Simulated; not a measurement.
```yaml
atoms:
  - { symbol: C, position_ang: [-0.0057, -0.0250, -0.0057] }
  - { symbol: N, position_ang: [0.2500, 1.0529, 0.2532] }
  - { symbol: H, position_ang: [-0.2444, -1.0279, -0.2475] }
```

Not at a stationary point (largest force 1.5 eV/Å).

Theory: SCF r2SCAN0, Gaussian basis.

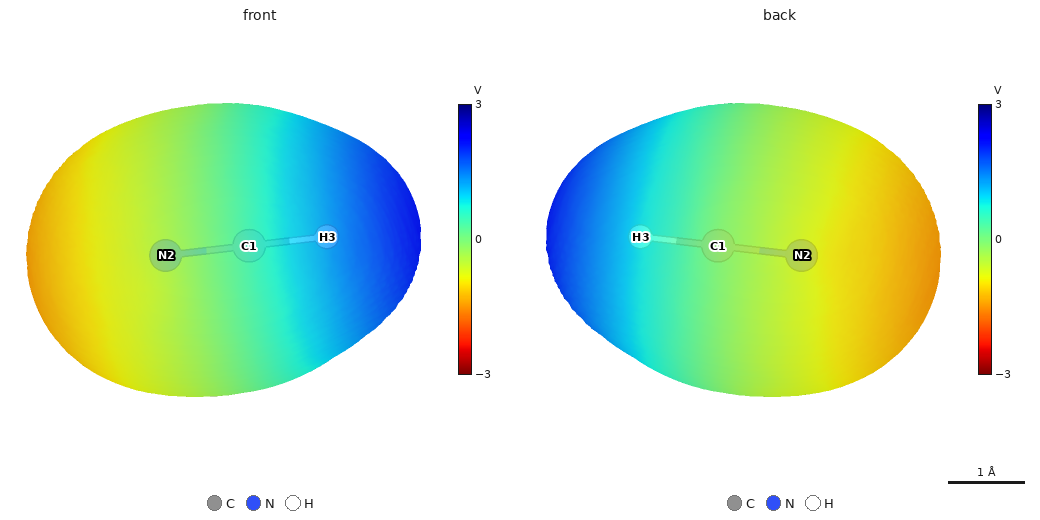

HCN. The molecular electrostatic potential painted on the density surface at 0.001 e/bohr³, seen from the front and from behind; the colour scale runs from red (negative) to blue (positive).

Describe the electrostatic potential map.

The most negative region (about −1.5 V) lies over N2, the most positive (about +2.1 V) over H3. N2 is a likely acceptor of a hydrogen bond.

The run behind this (3 atoms in its input) took 0.49 s (wall time) on one thread of Intel Xeon Platinum 8488C (Sapphire Rapids). The host was shared, so the time is rough. The program was a development build.
